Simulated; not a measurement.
# BiAs (model cell, started as layered BN type): following an unstable mode

Wanted: the energy along a soft mode of BiAs (model cell, started as layered BN type) and the structure at the end.

Method: DFT PBEsol, scalar-relativistic, plane waves, PAW.

The structure was built from a prototype and need not be the compound's stable phase.

### 1. Set-up

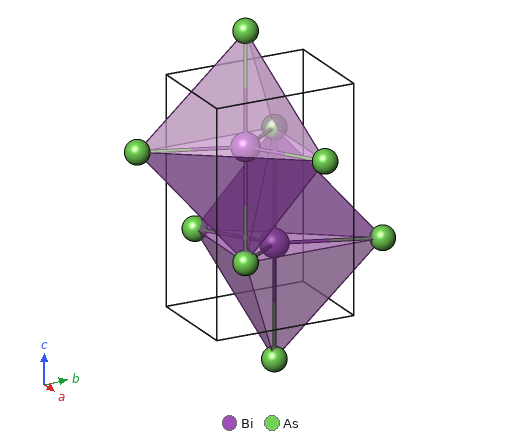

The starting structure, seen slightly off an axis (bismuth purple, arsenic green). Some periodic images of atoms are drawn too.

### 2. Phonons on a q mesh

The cell comes from relaxations at this level that are not shown. Stability and thermal properties need the whole zone. Linear response on a 2×2×2 q mesh gives force constants as far as a supercell of that size would.

input.yaml

```yaml
crystal:
  lattice:
    - [4.9820844675, 0.0, 0.0]
    - [-2.4910422338, 4.3146117127, 0.0]
    - [0.0, 0.0, 6.0463763251]
  atoms:
    - { symbol: Bi, position: [0.3333333333, 0.6666666667, 0.25] }
    - { symbol: Bi, position: [0.6666666667, 0.3333333333, 0.75] }
    - { symbol: As, position: [0.6666666667, 0.3333333333, 0.25] }
    - { symbol: As, position: [0.3333333333, 0.6666666667, 0.75] }
kpoints:
  mp_grid: { grid: [12, 12, 8] }
hamiltonian:
  xc: pbesol
scf:
  occupations: { method: methfessel_paxton, width: 0.2 }
output:
  eigenvalues: true
phonons:
  method: dfpt
  qmesh: [2, 2, 2]
  temperatures: { t_max: 1000, t_step: 50 }
  qpath:
    path:
      - [[0.0, 0.0, 0.0], [0.5, 0.0, 0.0], [0.33333333, 0.33333333, 0.0], [0.0, 0.0, 0.0], [0.0, 0.0, 0.5], [0.5, 0.0, 0.5], [0.33333333, 0.33333333, 0.5], [0.0, 0.0, 0.5]]
      - [[0.5, 0.0, 0.5], [0.5, 0.0, 0.0]]
      - [[0.33333333, 0.33333333, 0.5], [0.33333333, 0.33333333, 0.0]]
    npoints: 10
```

Run with:

```console
> dft run input.yaml --threads 4 --pin off --max-ram 7168MiB --backend cpu --events-out ev --progress --plain --runs-dir out
```

Numbers of over 12 decimals in the logs are rounded to 6 here.

What it wrote:

```text
Warning: phonons: the dynamical matrix that this run interpolates holds no multipole term above the dipole-dipole one, and a site of this crystal is no centre of inversion, so its interpolated transverse optical and acoustic branches and sound speeds can stay off near Gamma, and the density of states and the thermodynamics with them. What a run solves at a wave vector of phonons.qpoints, Gamma apart, where the deck admits one, is free of this, and under fd what a larger phonons.supercell samples
Engine: dft, aarch64-unknown-linux-gnu
Pseudopotentials: kind: paw
Pseudopotential: Bi, paw, valence charge 15, recommended cutoff 420 eV (normal), Bi.paw
Pseudopotential: As, paw, valence charge 15, recommended cutoff 420 eV (normal), As.paw
Functional definition: PBEsol
  exchange = pbesol_x
  correlation = pbesol_c
Crystal: 4 atoms, lattice volume = 129.971 Å³
Basis set: ecut = 420 eV, 2559 PW (Γ), exchange–correlation on 72×72×96 points (8 copies of the dense FFT grid, shifted against one another)
Bands: 36, of which v1, the nominal top of the filled ones, is band 30 counted from 1 (29 counted from 0)
Symmetry: 24 space group operations
k-points: 95 of 1152
Non-local potential: Bi, projectors of the file, l = 0: 2, l = 1: 2, l = 2: 2, l = 3: 2
Non-local potential: As, projectors of the file, l = 0: 2, l = 1: 2, l = 2: 3, l = 3: 1
PAW form: soft (Blöchl's): semilocal exchange-correlation on the pseudo side does not see the compensation charge
PAW frozen core: Bi, regenerated for the run's functional, and the local potential with it (the file was generated under x = pbe(κ = 0.804, μ = 0.219515), c = pbe(β = 0.066725))
PAW frozen core: As, regenerated for the run's functional, and the local potential with it (the file was generated under x = pbe(κ = 0.804, μ = 0.219515), c = pbe(β = 0.066725))
PAW one-centre angular grid: Bi, 590 points (default); XC on 64 Gauss nodes
PAW one-centre angular grid: As, 590 points (default); XC on 64 Gauss nodes
Initial density: superposition of atomic densities (neutral atoms: chi_scale 0, normalization atom), corrected by the library's trained network
Initial wavefunctions: pseudopotential atomic-orbital guess
Functional: x = pbesol(κ = 0.804, μ = 0.123457), c = pbesol(β = 0.046)
SCF iter   1: F=—  HF=-34109.409552 eV  |F-HF|=—  |Δ(HF+E_count)|=         —  Δρ=1.66e-3  dr2=3.84e-3  ethr=1.77e-3  ⟨swp⟩=6.2  Hψ=13533  notcnv=0
preconditioner: auto → LDOS  [metal: Δε(μ)=0.052 eV  Ē_g=8.385 eV  σ=0.200 eV  W_gap=0.22  n_scr=22 (ndim 8)  ℏωp=14.6 eV  f_vac=0.125  D(μ)=1.56/eV (n_scr^D=8)  β→1.0]
SCF iter   2: F=—  HF=-34109.408217 eV  |F-HF|=—  |Δ(HF+E_count)|=   1.34e-3  S|Δr|=    0.00e0  Δρ=2.86e-4  dr2=1.66e-4  ethr=6.40e-6  ⟨swp⟩=2.0  Hψ=7046  notcnv=0
SCF iter   3: F=—  HF=-34109.408197 eV  |F-HF|=—  |Δ(HF+E_count)|=   1.96e-5  S|Δr|=    0.00e0  Δρ=1.87e-4  dr2=6.26e-5  ethr=2.77e-7  ⟨swp⟩=2.0  Hψ=6242  notcnv=0
SCF iter   4: F=—  HF=-34109.408111 eV  |F-HF|=—  |Δ(HF+E_count)|=   8.68e-5  S|Δr|=    0.00e0  Δρ=4.82e-5  dr2=4.36e-6  ethr=1.04e-7  ⟨swp⟩=2.0  Hψ=6218  notcnv=0
SCF iter   5: F=—  HF=-34109.408118 eV  |F-HF|=—  |Δ(HF+E_count)|=   7.37e-6  S|Δr|=    0.00e0  Δρ=1.07e-5  dr2=2.74e-7  ethr=7.26e-9  ⟨swp⟩=2.0  Hψ=6209  notcnv=0
SCF iter   6: F=—  HF=-34109.408118 eV  |F-HF|=—  |Δ(HF+E_count)|=   3.07e-8  S|Δr|=    0.00e0  Δρ=2.72e-6  dr2=1.56e-8  ethr=4.57e-10  ⟨swp⟩=2.3  Hψ=5186  notcnv=0
SCF iter   7: F=—  HF=-34109.408118 eV  |F-HF|=—  |Δ(HF+E_count)|=   1.09e-8  S|Δr|=    0.00e0  Δρ=6.66e-7  dr2=8.46e-10  ethr=2.60e-11  ⟨swp⟩=2.0  Hψ=5311  notcnv=0
SCF iter   8: F=—  HF=-34109.408118 eV  |F-HF|=—  |Δ(HF+E_count)|=  6.26e-10  S|Δr|=    0.00e0  Δρ=1.39e-7  dr2=1.75e-11  ethr=1.41e-12  ⟨swp⟩=2.0  Hψ=6260  notcnv=0
SCF iter   9: F=-34109.408118 eV  HF=-34109.408118 eV  |F-HF|=7.28e-12  |Δ(HF+E_count)|=  1.46e-11  S|Δr|=    0.00e0  Δρ=2.37e-8  dr2=9.80e-13  ethr=1.00e-12  ⟨swp⟩=8.5  Hψ=17912  notcnv=0
SCF 1 converged in 9 iterations: F = -34109.408118 eV  dr2 = 9.80e-13
  greatest PAW one-centre occupation: 0.999 electrons in one spin orbital (limit 2), on the As atom at site 3 (counted from 0), in its partial waves of l = 2
Initial density: read from a saved state, or passed on in memory by an earlier SCF of this step, an earlier step, the calling program or the single point that the run made first
iter 1 solved again at ethr=1.20e-7 eV; its pass at ethr=3.10e-3 eV (dr2=7.18e-5 eV) is discarded
SCF iter   1: F=—  HF=-34109.408112 eV  |F-HF|=—  |Δ(HF+E_count)|=         —  Δρ=5.86e-7  dr2=2.68e-10  ethr=1.20e-7  ⟨swp⟩=3.3  Hψ=23113  notcnv=0
eigensolver tolerance schedule: the retry pair's looser diagonalisation over-reported the residual by 268351.49 of it (diagonalisation noise at an unbounded share of the residual, at the tolerance the schedule requests for it); recorded, not acted on — ethr = c·dr2/N_el stays at c = 1.0e-1
preconditioner: auto → LDOS  [metal: Δε(μ)=0.046 eV  Ē_g=8.380 eV  σ=0.200 eV  W_gap=0.19  n_scr=22 (ndim 8)  ℏωp=14.6 eV  f_vac=0.134  D(μ)=1.58/eV (n_scr^D=8)  β→1.0]
SCF iter   2: F=—  HF=-34109.408118 eV  |F-HF|=—  |Δ(HF+E_count)|=   6.20e-6  S|Δr|=    0.00e0  Δρ=8.66e-7  dr2=9.82e-10  ethr=1.00e-12  ⟨swp⟩=4.3  Hψ=11822  notcnv=0
SCF iter   3: F=—  HF=-34109.408118 eV  |F-HF|=—  |Δ(HF+E_count)|=  7.49e-10  S|Δr|=    0.00e0  Δρ=3.99e-7  dr2=1.18e-10  ethr=1.00e-12  ⟨swp⟩=2.0  Hψ=6276  notcnv=0
SCF iter   4: F=—  HF=-34109.408118 eV  |F-HF|=—  |Δ(HF+E_count)|=  5.09e-11  S|Δr|=    0.00e0  Δρ=2.38e-7  dr2=4.61e-11  ethr=1.00e-12  ⟨swp⟩=1.0  Hψ=3420  notcnv=0
SCF iter   5: F=—  HF=-34109.408118 eV  |F-HF|=—  |Δ(HF+E_count)|=  1.46e-11  S|Δr|=    0.00e0  Δρ=1.70e-7  dr2=2.34e-11  ethr=1.00e-12  ⟨swp⟩=1.0  Hψ=3420  notcnv=0
SCF iter   6: F=-34109.408118 eV  HF=-34109.408118 eV  |F-HF|=1.46e-11  |Δ(HF+E_count)|=  7.28e-12  S|Δr|=    0.00e0  Δρ=7.19e-8  dr2=4.19e-12  ethr=1.00e-12  ⟨swp⟩=2.0  Hψ=9479  notcnv=0
SCF 2 converged in 6 iterations: F = -34109.408118 eV  dr2 = 4.19e-12
phonons: the bands overlap, so this run is a metal and interpolates without the dipole-dipole term. If the crystal is really an insulator or semiconductor, its LO-TO splitting is missing
NSCF: frozen V_eff on 95 k-points
NSCF: frozen V_eff on 215 k-points
DFPT response loops at q = (0, 0, 0) (fractional): preconditioner auto → Kerker (q_TF=auto, 2.399 Å⁻¹) (partly filled bands, converged f_vac=0.134); β = 1.00, the filter's whole step (`scf.mixing.beta` (0.50) is not read by the response loops under this deck's `scf.mixing.preconditioner`; to damp them name `kerker` or `kerker_dos`, under which they read `scf.mixing.beta`, and type it under 1.00, their step now; both keys bind the ground state too); Broyden in place of MSR1
NSCF: frozen V_eff on 430 k-points
DFPT response loops at q = (0, 0, -0.5) (fractional): mixed as the last ones told, above
NSCF: frozen V_eff on 430 k-points
DFPT response loops at q = (0, -0.5, 0) (fractional): mixed as the last ones told, above
NSCF: frozen V_eff on 430 k-points
DFPT response loops at q = (0, -0.5, -0.5) (fractional): mixed as the last ones told, above
SCF converged after 9 iterations
Stability not checked: this state was not tested for a lower state beside it, because cold or Methfessel-Paxton smearing, or corrected tetrahedra, fill the levels in a way that the test cannot read (fill_not_monotonic; see scf.lower_state_search)
Free energy (F): -34109.408118 eV
Harris-Foulkes:  -34109.408118 eV  (|F-HF|=7.28e-12)
Internal energy: -34109.409061 eV  (E = F + TS)
E sigma→0 (E₀):  -34109.408354 eV
Entropy (-TS):   0.000943 eV (0.236 meV/atom)
Fermi energy:    8.359430 eV
Step filling:    the computed levels leave a gap of 0.0144 eV = 0.1 smearing widths at the electron count; against every level under it full and every level over it empty, smearing changes F+E_penalty+E_count by +0.413 meV and its σ→0 estimate by +0.177 meV
--- Per-component energies (eV) ---
  E_band       = -794.961533
  E_kinetic    = 809.794685
  E_local      = -7517.369215  (includes V_loc(G=0)·N_el)
  E_nonlocal   = -212.573024
  E_hartree    = 3340.468537
  E_xc         = -457.811430
  E_vxc        = -446.326558  (∫ρ·V_xc dr)
  E_paw        = -24602.974875  (= ΣΔE_a)
  E_vpaw       = -109.423537  (= ΣTr[D̂ρ^β])
  E_aug_tail   = -0.000892  (compensation charges beyond the density's cutoff)
  E_ewald      = -5471.055210
  E_core_change = 2.112362  (= ΣΔE_core)
  E_smearing   = 0.000943  (= −TS)
  E_closure    = 0.000000  (closes the sum)
  Σ components = -34109.408118   (vs F -34109.408118, Δ=0.00e0)
--- Band table (eV; the first three rows and the last of 95) ---
  k-point 0: bands = [... 26 lower, 4.5971, 6.4983, 6.4983, 6.5525, 8.5249, 8.5249, 10.7702, 10.7702, ... 2 higher]
  k-point 1: bands = [... 26 lower, 4.6520, 6.3982, 6.3982, 6.8583, 8.5736, 8.5736, 10.6161, 10.6161, ... 2 higher]
  k-point 2: bands = [... 26 lower, 4.8130, 6.1311, 6.1311, 7.6411, 8.7268, 8.7268, 9.6059, 10.2396, ... 2 higher]
  k-point 94: bands = [... 26 lower, 7.5340, 7.5340, 8.1585, 8.1585, 8.4592, 8.4592, 9.0323, 9.0323, ... 2 higher]
--- Phonons (Γ-DFPT): 4 representative perturbations + reference (Σ response iterations 12) ---
  ASR residual: 2.976e-5 → 0.000e0 eV/Å²; symmetrization residual: 3.837e-5 eV/Å²
  ASR residual per site (eV/Å²): 2.98e-5 2.98e-5 1.08e-5 1.08e-5
  Γ frequencies (cm⁻¹): -107.13 -7.94 -7.94 0.00 0.00 0.00 51.02 123.42 140.70 140.70 145.40 145.40
--- Phonons (arbitrary-q DFPT): 4 irreducible q on the 2×2×2 mesh ---
  q = [0.0000, 0.0000, 0.0000] (star 1, of the zone-centre solve; hermiticity 1.78e-5, symmetrization 2.01e-10): -107.13 -7.94 -7.94 -0.00 0.00 0.00 51.02 123.42 140.70 140.70 145.40 145.40
  q = [0.0000, 0.0000, -0.5000] (star 1, 4 solved perturbations in 620 linear systems a pass and spin channel, the states on 215 of 1152 k-point pairs; hermiticity 1.29e-5, symmetrization 4.26e-9): 22.58 22.58 22.58 22.58 77.50 77.50 125.87 125.87 158.01 158.01 158.01 158.01
  q = [0.0000, -0.5000, 0.0000] (star 3, 6 solved perturbations on 215 of 1152 k-point pairs; hermiticity 1.42e-5, symmetrization 2.95e-10): -21.03 27.79 35.22 40.79 69.35 70.43 84.21 84.52 92.06 114.64 134.14 140.93
  q = [0.0000, -0.5000, -0.5000] (star 3, 6 solved perturbations on 215 of 1152 k-point pairs; hermiticity 7.94e-6, symmetrization 2.62e-10): 35.95 35.95 73.07 73.07 92.71 92.71 108.41 108.41 136.74 136.74 147.68 147.68
  sum rule: each row above includes the acoustic sum rule's correction from the zone centre's row sums; it moved no ω² by more than (0.20 cm⁻¹)²
  mesh force constants: q→R imaginary residual 9.33e-18; ASR residual 2.976e-5 → 0.000e0 eV/Å²; symmetrization residual 5.329e-15 eV/Å²
  interpolated dispersion: 93 rows × 12 modes
  density of states and harmonic sums: on the 14×14×10 q-mesh, interpolated from the force constants of a 2×2×2 supercell (no non-analytic term)
  largest difference from the sums on the solved wave vectors: F 2.21e-1 eV, S 2.93e-4 and C_V 7.29e-5 eV/K
  zero-point energy: 0.064770 eV/cell   skipped modes (ω ≤ 0): 57, of them read as no rigid motion or as one in doubt: 54 (2.796e-1 modes/cell left out, lowest -107.13 cm⁻¹)   left out of the sums: 2.34e-2 of the cell's modes: C_V's classical limit lies that fraction below 3 k_B per atom; for a crystal, a wire or a layer, F and S can be off by more, and a phonons.interpolated_qmesh denser along its periods is the remedy for the sampling
```

Elapsed: 7.4 min, on 4 threads of Arm Neoverse V2, shared host; peak memory 2.7 GiB.

This step gave:

```
volume per atom                                         : 32.49 Å³
gap on the k-mesh                                       : 0 eV
sum-rule residual before enforcement                    : 2.98e-5 eV/Å²
lowest frequency on the path                            : -107.1 cm⁻¹
point group                                             : 6/mmm
highest frequency on the path or at a solved wavevector : 158.0 cm⁻¹
highest optical mode at the zone centre (no LO-TO term) : 145.4 cm⁻¹
lowest optical zone-centre mode                         : -107.1 cm⁻¹
lowest mode on the q mesh (acoustic modes at Γ apart)   : -107.1 cm⁻¹
```

Frequencies (cm⁻¹) solved at each irreducible wavevector; negative means imaginary. Frequencies by wavevector, by row:

```csv
q in reciprocal lattice units,star,mode 1,mode 2,mode 3,mode 4,mode 10,mode 11,mode 12
0 0 0,1,-107.1,-7.9,-7.9,0,140.7,145.4,145.4
0 0 -0.5,1,22.6,22.6,22.6,22.6,158,158,158
0 -0.5 0,3,-21,27.8,35.2,40.8,114.6,134.1,140.9
0 -0.5 -0.5,3,36,36,73.1,73.1,136.7,147.7,147.7
```

Interpolated from a 2×2×2 q mesh. Phonon branches along the path, in cm⁻¹:

```
    point  branch 1  branch 2  branch 3  branch 4  branch 9  branch 10  branch 11  branch 12
        Γ      -107        -8        -8         0       141        141        145        145
        M       -21        28        35        41        92        115        134        141
        K        36        36        47        57       108        108        110        131
        Γ      -107        -8        -8         0       141        141        145        145
        A        23        23        23        23       158        158        158        158
        L        36        36        73        73       137        137        148        148
        H        58        58        68        68       131        131        143        143
        A        23        23        23        23       158        158        158        158
jump to L        36        36        73        73       137        137        148        148
        M       -21        28        35        41        92        115        134        141
jump to H        58        58        68        68       131        131        143        143
        K        36        36        47        57       108        108        110        131
```

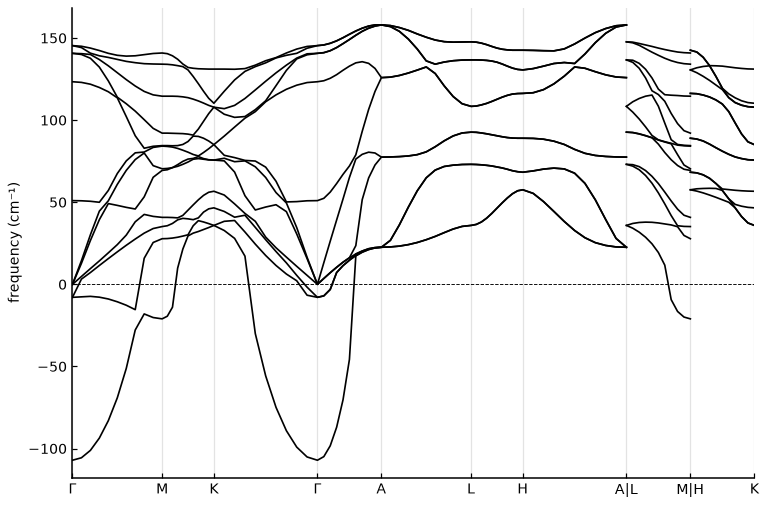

Phonon branches along the path.

Symmetry leaves 4 wavevectors to solve. The lowest mode among them, the acoustic zeros apart, lies at Γ and is imaginary, 107.1i cm⁻¹, so the energy falls along it.

### 3. The mode frozen in, largest atomic shift 0 Å

The mode followed lies at Γ with frequency 107.1i cm⁻¹, the softest among the wavevectors solved. At small amplitude the distorted cell has space group no. 186 by a symmetry search on the positions. The undistorted cell that holds it gives the zero of energy on the same k mesh.

input.yaml, the sections that differ from step 2:

```yaml
output:
  forces: true
  stress: true
  eigenvalues: true
# crystal, kpoints, hamiltonian, scf: as in step 2
# phonons: removed
```

What it wrote:

```text
[...]
Crystal: 4 atoms, lattice volume = 129.971 Å³
Basis set: ecut = 420 eV, 2559 PW (Γ), exchange–correlation on 72×72×90 points (8 copies of the dense FFT grid, shifted against one another)
Bands: 36, of which v1, the nominal top of the filled ones, is band 30 counted from 1 (29 counted from 0)
Symmetry: 24 space group operations
[...]
k-points: 95 of 1152
[...]
k-point 0: bands = [... 26 lower, 4.5971, 6.4982, 6.4982, 6.5524, 8.5249, 8.5249, 10.7702, 10.7702, ... 2 higher]
  k-point 1: bands = [... 26 lower, 4.6519, 6.3981, 6.3981, 6.8583, 8.5736, 8.5736, 10.6161, 10.6161, ... 2 higher]
  k-point 2: bands = [... 26 lower, 4.8130, 6.1310, 6.1310, 7.6410, 8.7268, 8.7268, 9.6058, 10.2396, ... 2 higher]
  k-point 94: bands = [... 26 lower, 7.5340, 7.5340, 8.1585, 8.1585, 8.4591, 8.4591, 9.0322, 9.0322, ... 2 higher]
[key lines of the parts left out:]
SCF converged after 6 iterations
Free energy (F): -34109.408118 eV
Fermi energy:    8.359373 eV
P = ⅓ Tr σ = -0.0011 GPa (-0.011 kbar)
```

Run time: 4.9 s. Hardware: 4 threads; peak memory 0.64 GiB.

Numbers from this step:

```yaml
pressure: -0.001122 GPa
energy_from_the_undistorted_cell: 0 meV/atom
```

The run ends at a pressure of 0.00 GPa.

### 4. The mode frozen in, largest atomic shift 0.22 Å

The atoms are moved along the unstable eigenvector, the largest shift by 0.22 Å, with the cell fixed.

input.yaml, the sections that differ from step 3:

```yaml
crystal:
  lattice:
    - [4.9820844675, 0.0, 0.0]
    - [-2.4910422338, 4.3146117127, 0.0]
    - [0.0, 0.0, 6.0463763251]
  atoms:
    - { symbol: Bi, position: [0.3333333333, 0.6666666667, 0.2630445459] }
    - { symbol: Bi, position: [0.6666666667, 0.3333333333, 0.7630445459] }
    - { symbol: As, position: [0.6666666667, 0.3333333333, 0.2136145704] }
    - { symbol: As, position: [0.3333333333, 0.6666666667, 0.7136145704] }
# kpoints, hamiltonian, scf, output: as in step 3
```

What it wrote:

```text
[...]
Crystal: 4 atoms, lattice volume = 129.971 Å³
Basis set: ecut = 420 eV, 2559 PW (Γ), exchange–correlation on 72×72×90 points (8 copies of the dense FFT grid, shifted against one another)
Bands: 36, of which v1, the nominal top of the filled ones, is band 30 counted from 1 (29 counted from 0)
Symmetry: 12 space group operations
[...]
k-point 0: bands = [... 26 lower, 4.5780, 6.3074, 6.6056, 6.6056, 8.4029, 8.4029, 10.8297, 10.8297, ... 2 higher]
  k-point 1: bands = [... 26 lower, 4.6341, 6.4885, 6.4885, 6.6015, 8.4709, 8.4709, 10.6688, 10.6688, ... 2 higher]
  k-point 2: bands = [... 26 lower, 4.7994, 6.1877, 6.1877, 7.2881, 8.6631, 8.6631, 9.9963, 10.2773, ... 2 higher]
  k-point 94: bands = [... 26 lower, 6.8247, 6.8247, 8.0600, 8.0600, 8.9932, 8.9932, 9.4587, 9.4587, ... 2 higher]
[key lines of the parts left out:]
SCF converged after 6 iterations
Free energy (F): -34109.465174 eV
Fermi energy:    8.369298 eV
P = ⅓ Tr σ = 1.3704 GPa (13.704 kbar)
```

It took 8 s on 4 threads; peak memory 0.61 GiB.

This step gave:

```
pressure                         : 1.370 GPa
energy from the undistorted cell : -14.13 meV/atom
```

The energy, extrapolated to zero smearing, is -14.13 meV/atom against the undistorted cell.

The run ends at a pressure of 1.37 GPa, with forces up to 0.20 eV/Å.

### 5. Energy along the mode, all amplitudes (two of the runs are shown above)

An imaginary frequency means negative curvature, so the energy should fall and then rise again as anharmonic terms take over.

Numbers from this step:

- depth at the lowest point sampled: 14.13 meV/atom
- largest atomic shift at that point: 0.22 Å

The energy from the parent by largest atomic shift:

| largest atomic shift (Å) | energy from the parent (meV/atom) |
| --- | --- |
| 0.000 | 0 |
| 0.040 | -1.68 |
| 0.080 | -6.01 |
| 0.140 | -13.9 |
| 0.220 | -14.1 |
| 0.320 | 28.7 |

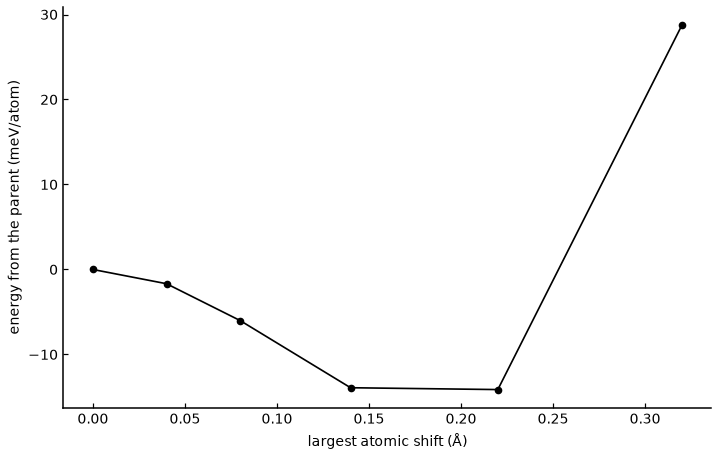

Energy from the parent, plotted against largest atomic shift.

Displacement at unit largest shift by atom:

| atom | x (Å) | y (Å) | z (Å) | size |
| --- | --- | --- | --- | --- |
| Bi1 | 0.00 | 0.00 | 0.36 | 0.36 |
| Bi2 | 0.00 | 0.00 | 0.36 | 0.36 |
| As3 | 0.00 | 0.00 | -1.00 | 1.00 |
| As4 | 0.00 | 0.00 | -1.00 | 1.00 |

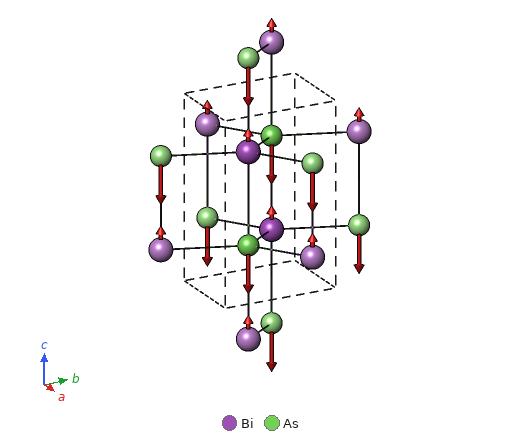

Displacement at unit largest shift as arrows, the longest 1 Å. Some periodic images of atoms are drawn too.

The lowest of the steps tried is at 0.22 Å, 14.1 meV/atom below the parent; the bottom of the well need not coincide with a step.

(Part 1 of 2 ends here.)

[Logs are printed without paths, hosts, clocks, repeated set-up lines and the standing remarks that a program may print on its own settings, such as how far it seeks lower states.]

[Hosts, paths, dates, database ids (printed as entryN), source tags and the programs' standing remarks are cut or masked in the printed files.]
